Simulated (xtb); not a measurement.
# C7H14 (trans-2-heptene) at GFN2-xTB

Wanted: a geometry optimisation of C7H14 (trans-2-heptene). 

The results are computed with xtb 6.7.1 later snapshot.

2 further runs of the same task are left out: 2 set aside as unsound or not needed.

### 1 The molecule

C7H14 has 21 atoms, charge 0, and is taken as a singlet. As SMILES, `C/C=C/CCCC`. All atoms were displaced at random from a relaxed shape. The run starts from this shape.

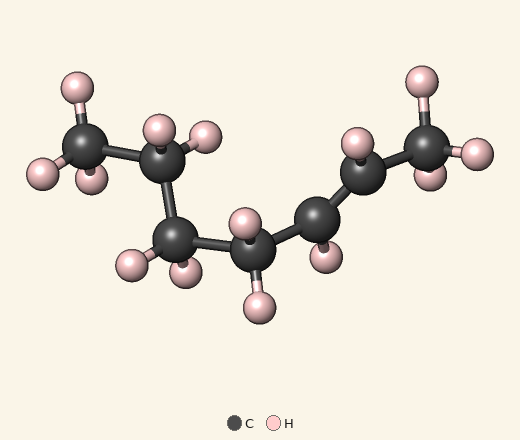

The structure, seen from a chosen angle (carbon dark grey, hydrogen pink).

### 2 A geometry optimisation at GFN2-xTB

The input, detailed.inp:

```
$opt
   hessian=lindh
$end
```

The input, struc.tmol:

```
$coord
     -0.174176056907     -4.988593510093     -3.732379171487  c
      0.677693582813     -3.794192113024     -1.281366593325  c
     -0.693075953468     -2.537448651102      0.092955628070  c
     -0.253374478790     -1.239546954187      2.444549714816  c
     -0.796935301277      1.733162315201      2.380374615624  c
      0.873941640856      2.855017126346      0.533412993198  c
      0.435185029240      5.843978040405      0.370745368390  c
      0.243510108419     -6.945310425837     -3.638856625579  h
     -2.157179063044     -4.645097992420     -4.300600919901  h
      1.269234551605     -4.272141644464     -5.297922779433  h
      2.650095225391     -4.025891433164     -0.776110519384  h
     -2.992910441660     -2.421702925969     -0.348371011075  h
     -1.287281436095     -2.055908640025      4.004802089613  h
      1.693270196710     -1.441615368693      3.073790719794  h
     -0.448054064149      2.488996073267      4.257326191647  h
     -2.774231334518      1.742289692382      1.993283116255  h
      2.904943690558      2.537335267535      0.987551975468  h
      0.320138502773      2.171767748726     -1.418258353793  h
     -1.796298065024      6.113490780299     -0.214068175398  h
      1.640433454265      6.624699491533     -1.037062799933  h
      0.755512504625      6.537809884323      2.296735337348  h
$end
```

Launch:

```
$ xtb struc.tmol --chrg 0 --gfn 2 -o tight --input detailed.inp | tee xtb.out
```

What it wrote:

```text
* xtb version 6.7.1
   ID    Z sym.   atoms
    1    6 c      1-7
    2    1 h      8-21

           -------------------------------------------------
          |                Calculation Setup                |
           -------------------------------------------------

          program call               : xtb struc.tmol --chrg 0 --gfn 2 -o tight --input detailed.inp
          coordinate file            : struc.tmol
          omp threads                :                     1

           -------------------------------------------------
          |                 G F N 2 - x T B                 |
           -------------------------------------------------

      * Hamiltonian:
        H0-scaling (s, p, d)           1.850000    2.230000    2.230000
        zeta-weighting                 0.500000
      * Dispersion:
        s8                             2.700000
        a1                             0.520000
        a2                             5.000000
        s9                             5.000000
      * Repulsion:
        kExp                           1.500000    1.000000
        rExp                           1.000000
      * Coulomb:
        alpha                          2.000000
        third order                    shell-resolved
        anisotropic                    true
        a3                             3.000000
        a5                             4.000000
        cn-shift                       1.200000
        cn-exp                         4.000000
        max-rad                        5.000000

          ...................................................
          :                      SETUP                      :
          :.................................................:
          :  # basis functions                  42          :
          :  # atomic orbitals                  42          :
          :  # shells                           28          :
          :  # electrons                        42          :
          :  max. iterations                   250          :
          :  Hamiltonian                  GFN2-xTB          :
          :  restarted?                      false          :
          :  GBSA solvation                  false          :
          :  PC potential                    false          :
          :  electronic temp.          300.0000000     K    :
          :  accuracy                    1.0000000          :
          :  -> integral cutoff          0.2500000E+02      :
          :  -> integral neglect         0.1000000E-07      :
          :  -> SCF convergence          0.1000000E-05 Eh   :
          :  -> wf. convergence          0.1000000E-03 e    :
          :  Broyden damping             0.4000000          :
          :  net charge                          0          :
          :  unpaired electrons                  0          :
          ...................................................

 iter      E             dE          RMSdq      gap      omega  full diag
   1    -22.3704538 -0.223705E+02  0.309E+00    6.34       0.0  T
   2    -22.4275482 -0.570944E-01  0.173E+00    6.22       1.0  T
   3    -22.4284284 -0.880288E-03  0.825E-01    6.18       1.0  T
[... 6 lines of this table left out ...]
  10    -22.4287302 -0.265533E-09  0.111E-04    6.17     195.8  T

   *** convergence criteria satisfied after 10 iterations ***

         #    Occupation            Energy/Eh            Energy/eV
      -------------------------------------------------------------
         1        2.0000           -0.6290620             -17.1176
       ...           ...                  ...                  ...
        15        2.0000           -0.4441904             -12.0870
        16        2.0000           -0.4416373             -12.0176
        17        2.0000           -0.4354055             -11.8480
[... 8 lines of this table left out ...]
        26                          0.0657086               1.7880
       ...                                ...                  ...
        42                          1.0135438              27.5799
      -------------------------------------------------------------
                  HL-Gap            0.2267716 Eh            6.1708 eV
             Fermi-level           -0.2772397 Eh           -7.5441 eV

 SCC (total)                   0 d,  0 h,  0 min,  0.007 sec
 SCC setup                      ...        0 min,  0.000 sec (  1.007%)
 Dispersion                     ...        0 min,  0.000 sec (  1.191%)
 classical contributions        ...        0 min,  0.000 sec (  0.204%)
 integral evaluation            ...        0 min,  0.001 sec ( 12.048%)
 iterations                     ...        0 min,  0.004 sec ( 51.985%)
 molecular gradient             ...        0 min,  0.002 sec ( 32.270%)
 printout                       ...        0 min,  0.000 sec (  1.171%)

[... 3 lines left out ...]
         :: total energy             -22.045146686586 Eh    ::
[... 32 lines left out ...]
          :   energy convergence         0.1000000E-05 Eh   :
          :   grad. convergence          0.8000000E-03 Eh/α :
[... 26 lines left out ...]
 * total energy  :   -22.0451467 Eh     change       -0.1111644E-10 Eh
[... 16 lines left out ...]
 * total energy  :   -22.0964139 Eh     change       -0.5126720E-01 Eh
[... 16 lines left out ...]
 * total energy  :   -22.1046575 Eh     change       -0.8243641E-02 Eh
[... 18 lines left out ...]
 * total energy  :   -22.1053793 Eh     change       -0.7217766E-03 Eh
[... 17 lines left out ...]
 * total energy  :   -22.1055332 Eh     change       -0.1538737E-03 Eh
[... 17 lines left out ...]
 * total energy  :   -22.1056149 Eh     change       -0.8170653E-04 Eh
[... 16 lines left out ...]
 * total energy  :   -22.1056433 Eh     change       -0.2841316E-04 Eh
[... 17 lines left out ...]
 * total energy  :   -22.1056525 Eh     change       -0.9244731E-05 Eh
[... 15 lines left out ...]
 * total energy  :   -22.1056611 Eh     change       -0.8525004E-05 Eh
[... 16 lines left out ...]
 * total energy  :   -22.1056653 Eh     change       -0.4255934E-05 Eh
[... 16 lines left out ...]
 * total energy  :   -22.1056672 Eh     change       -0.1854414E-05 Eh
[... 15 lines left out ...]
 * total energy  :   -22.1056684 Eh     change       -0.1215006E-05 Eh
[... 15 lines left out ...]
 * total energy  :   -22.1056693 Eh     change       -0.9109312E-06 Eh
[... 4 lines left out ...]
   *** GEOMETRY OPTIMIZATION CONVERGED AFTER 13 ITERATIONS ***
[... 2 lines left out ...]
 total energy gain   :        -0.0605226 Eh      -37.9785 kcal/mol
[... 15 lines left out ...]
 final structure:
[... 37 lines left out ...]
          |                Final Singlepoint                |
[... 18 lines left out ...]
          :  -> SCF convergence          0.1000000E-05 Eh   :
          :  -> wf. convergence          0.1000000E-03 e    :
[... 10 lines left out ...]
   *** convergence criteria satisfied after 3 iterations ***
[... 28 lines left out ...]
         :: total energy             -22.105669301240 Eh    ::
[... 13 lines left out ...]
           -------------------------------------------------
          |                Property Printout                |
           -------------------------------------------------

    * Orbital Energies and Occupations

         #    Occupation            Energy/Eh            Energy/eV
      -------------------------------------------------------------
         1        2.0000           -0.6218215             -16.9206
       ...           ...                  ...                  ...
         9        2.0000           -0.4993711             -13.5886
        10        2.0000           -0.4936440             -13.4327
        11        2.0000           -0.4882066             -13.2848
[... 20 lines of this table left out ...]
        32                          0.1971257               5.3641
       ...                                ...                  ...
        42                          0.6507523              17.7079
      -------------------------------------------------------------
                  HL-Gap            0.1923357 Eh            5.2337 eV
             Fermi-level           -0.2849341 Eh           -7.7535 eV

     #   Z          covCN         q      C6AA      α(0)
     1   6          3.755    -0.102    22.502     6.764
     2   6          2.887    -0.042    29.044     8.836
     3   6          2.891    -0.045    29.116     8.847
[... 17 lines of this table left out ...]
    21   1          0.925     0.032     2.554     2.499

 Mol. C6AA /au·bohr⁶  :       3189.198083
 Mol. C8AA /au·bohr⁸  :      68260.995479
 Mol. α(0) /au        :         86.006775

Wiberg/Mayer (AO) data.
largest (>0.10) Wiberg bond orders for each atom

 ---------------------------------------------------------------------------
     #   Z sym  total        # sym  WBO       # sym  WBO       # sym  WBO
 ---------------------------------------------------------------------------
     1   6      3.997 --     2      1.037     9      0.986    10      0.972
                             8      0.972
     2   6      3.990 --     3      1.927     1      1.037    11      0.966
     3   6      3.990 --     2      1.927     4      1.026    12      0.965
     4   6      3.998 --     3      1.026     5      0.992    14      0.976
                            13      0.963
     5   6      3.997 --     6      1.009     4      0.992    16      0.978
                            15      0.977
     6   6      3.998 --     7      1.019     5      1.009    17      0.978
                            18      0.977
     7   6      3.997 --     6      1.019    19      0.988    21      0.988
                            20      0.988
     8   1      0.998 --     1      0.972
     9   1      0.999 --     1      0.986
    10   1      0.998 --     1      0.972
[... 10 lines of this table left out ...]
    21   1      0.999 --     7      0.988
 ---------------------------------------------------------------------------

Topologies differ in total number of bonds
Writing topology from bond orders to xtbtopo.mol

molecular dipole:
                 x           y           z       tot (Debye)
 q only:       -0.006      -0.002      -0.026
   full:       -0.003      -0.010      -0.030       0.081
molecular quadrupole (traceless):
                xx          xy          yy          xz          yz          zz
 q only:       -0.440      -0.149      -0.038      -0.083       0.816       0.477
  q+dip:        1.378      -0.813      -1.940       0.098       1.694       0.562
   full:        0.418      -0.422      -0.928       0.024       1.169       0.510

           -------------------------------------------------
          |                Geometry Summary                 |
           -------------------------------------------------

      molecular mass/u    :       98.1863218
   center of mass at/Å    :       -0.0095376      -0.1312714       0.0515085
  moments of inertia/u·Å² :        0.1051884E+03   0.4499201E+03   0.5169695E+03
rotational constants/cm⁻¹ :        0.1602614E+00   0.3746806E-01   0.3260856E-01

 * 18 selected distances

     #   Z          #   Z                                           value/Å
     2   6          3   6                                         1.3220182
     4   6          5   6                                         1.5322630 (max)
     5   6          6   6                                         1.5264843
     6   6          7   6                                         1.5235390
     1   6          8   1                                         1.0900751
     1   6          9   1                                         1.0873743
     1   6         10   1                                         1.0901311
     2   6         11   1                                         1.0831154 (min)
     3   6         12   1                                         1.0834413
     4   6         13   1                                         1.0945268
     4   6         14   1                                         1.0919733
     5   6         15   1                                         1.0926693
     5   6         16   1                                         1.0926336
     6   6         17   1                                         1.0925317
     6   6         18   1                                         1.0921350
     7   6         19   1                                         1.0879936
     7   6         20   1                                         1.0876464
     7   6         21   1                                         1.0881564

 * 2 distinct bonds (by element types)

   Z      Z             #   av. dist./Å        max./Å        min./Å
   1 H    6 C          14     1.0896002     1.0945268     1.0831154
   6 C    6 C           4     1.4760762     1.5322630     1.3220182

optimized geometry written to: xtbopt.tmol

           -------------------------------------------------
          | TOTAL ENERGY              -22.105669301240 Eh   |
          | GRADIENT NORM               0.000297844513 Eh/α |
          | HOMO-LUMO GAP               5.233720477833 eV   |
           -------------------------------------------------

------------------------------------------------------------------------
------------------------------------------------------------------------
 total:
 * wall-time:     0 d,  0 h,  0 min,  0.096 sec
 *  cpu-time:     0 d,  0 h,  0 min,  0.096 sec
 * ratio c/w:     1.000 speedup
 SCF:
 * wall-time:     0 d,  0 h,  0 min,  0.007 sec
 *  cpu-time:     0 d,  0 h,  0 min,  0.007 sec
 * ratio c/w:     1.000 speedup
 ANC optimizer:
 * wall-time:     0 d,  0 h,  0 min,  0.082 sec
 *  cpu-time:     0 d,  0 h,  0 min,  0.082 sec
 * ratio c/w:     1.000 speedup
```

Standard error:

```text
normal termination of xtb
```

Run time: 0.11 s. Hardware: 1 thread of Arm Neoverse V2, shared host.

Steps, from the record of the run:

| step | energy from the first frame kept (eV) |
| --- | --- |
| 0 | 0.0000 |
| 1 | -1.3951 |
| 2 | -1.6194 |
| 3 | -1.6390 |
| 4 | -1.6432 |
| 5 | -1.6454 |
| 6 | -1.6462 |
| 7 | -1.6464 |
| 8 | -1.6467 |
| 9 | -1.6468 |
| 10 | -1.6468 |
| 11 | -1.6469 |
| 12 | -1.6469 |

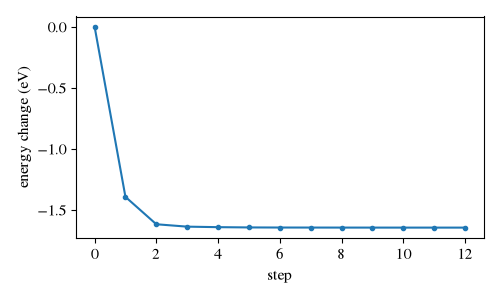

Energy along the run.

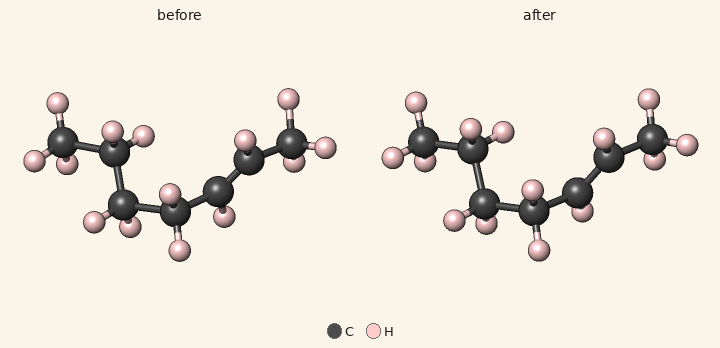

Before and after, at one scale.

After the run. Some bond lengths: C1–C2 1.493 Å, C2–C3 1.322 Å, C3–C4 1.496 Å, C4–C5 1.532 Å, C5–C6 1.526 Å, C6–C7 1.524 Å, C1–H8 1.090 Å, C1–H9 1.087 Å, C1–H10 1.090 Å, C2–H11 1.083 Å, C3–H12 1.083 Å, C4–H13 1.095 Å, C4–H14 1.092 Å, C5–H15 1.093 Å, C5–H16 1.093 Å, C6–H17 1.093 Å. Some angles: C1–C2–C3 124.9°, C2–C3–C4 124.9°, C3–C4–C5 111.8°, C4–C5–C6 112.0°, C5–C6–C7 111.8°, C1–C2–H11 115.4°, C3–C2–H11 119.8°, C2–C1–H8 110.3°, C2–C1–H9 111.0°, C2–C1–H10 110.3°.

### 3 Results

Level: GFN2-xTB.

| quantity | value |
| --- | --- |
| total energy at the end | -22.10567 Eh |
| dipole moment | 0.08 D |
| HOMO energy | -10.37 eV |
| LUMO energy | -5.14 eV |
| HOMO–LUMO gap | 5.23 eV |
| dispersion energy | -32.07 kJ/mol |
| mean polarisability (D4 model) | 86.0 bohr³ |

In words: At the final geometry: Some bond lengths: C1–C2 1.493 Å, C2–C3 1.322 Å, C3–C4 1.496 Å, C4–C5 1.532 Å, C5–C6 1.526 Å, C6–C7 1.524 Å, C1–H8 1.090 Å, C1–H9 1.087 Å, C1–H10 1.090 Å, C2–H11 1.083 Å, C3–H12 1.083 Å, C4–H13 1.095 Å, C4–H14 1.092 Å, C5–H15 1.093 Å, C5–H16 1.093 Å, C6–H17 1.093 Å. Some angles: C1–C2–C3 124.9°, C2–C3–C4 124.9°, C3–C4–C5 111.8°, C4–C5–C6 112.0°, C5–C6–C7 111.8°, C1–C2–H11 115.4°, C3–C2–H11 119.8°, C2–C1–H8 110.3°, C2–C1–H9 111.0°, C2–C1–H10 110.3°. The optimisation took 13 steps and changed the energy by -1.647 eV. Mulliken charges run from -0.10 on C1 to +0.04 on H10.
